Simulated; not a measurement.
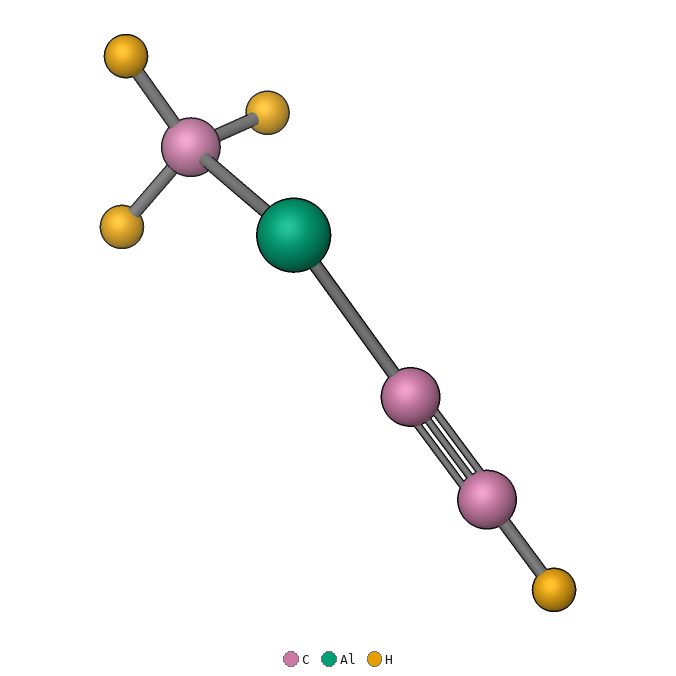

The structure as it stands in the input.

Input:

```yaml
crystal:
  periodic: [false, false, false]
  atoms:
    - {symbol: C, position_ang: [2.659114, 0.063502, 0.525917]}
    - {symbol: C, position_ang: [1.501575, -0.297607, 0.493592]}
    - {symbol: Al, position_ang: [-0.284653, -0.997058, 0.529420]}
    - {symbol: C, position_ang: [-1.674442, 0.029622, -0.396119]}
    - {symbol: H, position_ang: [3.674965, 0.388230, 0.549530]}
    - {symbol: H, position_ang: [-1.722817, 1.035468, 0.035083]}
    - {symbol: H, position_ang: [-1.395255, 0.140859, -1.449506]}
    - {symbol: H, position_ang: [-2.666387, -0.420115, -0.343717]}
basis:
  gaussian: {orbitals: "6-31G*"}
magnetization: {spin_polarized: true, initial_magnetization: 1}
hamiltonian: {xc: {name: r2SCAN}, dispersion: d3bjatm}
md: {timestep: 1 fs, n_steps: 20, ensemble: nve, temperature: 700, initial_velocities: maxwell_boltzmann, seed: 739}
```

Command:

```sh
dft run in.yaml --threads 2 --pin off --events-out ev --progress --plain --max-ram 32768MiB --backend cpu
```

What the program printed (its end):

```
mean field -9766.93808301 eV, -358.9283542821 hartree, gradient 1.1e-5 eV, S^2 0.752495; 1 other end points of the search recorded, 0 dependent functions left out
the calculation of the forces begins
reference -9766.93809744 eV, -358.9283548125 hartree; 18, 17 occupied and 54, 55 virtual orbitals, 869 factors
md step    20: t =    20.00 fs  T =   462.8 K  F+E_penalty+E_count = -9766.97847635 eV  E_kin = 0.358940 eV  conserved = -9766.61953602 eV  (39 SCF iters, 3 dispersion substeps)
Total energy: -9766.97849078 eV, -358.9298392403 hartree
Atom 0 at     2.530608     0.220874     0.438048 Å, force     0.078422    -0.366589     0.510717 eV/Å
Atom 1 at     1.591573    -0.591585     0.519281 Å, force     0.666644     1.316669    -0.392780 eV/Å
Atom 2 at    -0.303295    -0.998712     0.582012 Å, force     0.120693    -0.090531     0.152524 eV/Å
Atom 3 at    -1.589903     0.111670    -0.429890 Å, force    -0.162819    -0.448590    -0.748439 eV/Å
Atom 4 at     3.433037     0.858388     0.515149 Å, force    -1.003417    -0.757892    -0.221459 eV/Å
Atom 5 at    -1.937221     1.001983     0.088066 Å, force    -0.030778     0.246512     0.357683 eV/Å
Atom 6 at    -1.162034     0.457598    -1.388120 Å, force     0.049056    -0.074780     0.175087 eV/Å
Atom 7 at    -2.492787    -0.479164    -0.688141 Å, force     0.282199     0.175201     0.166668 eV/Å
Dipole moment:    -0.027101     0.189674    -0.059548 e Å
```

The calculation finished and met its thresholds.

Timing: the run behind this (8 atoms in its input) took 85 s of wall time on 2 threads (processor not recorded). The program was a development build.
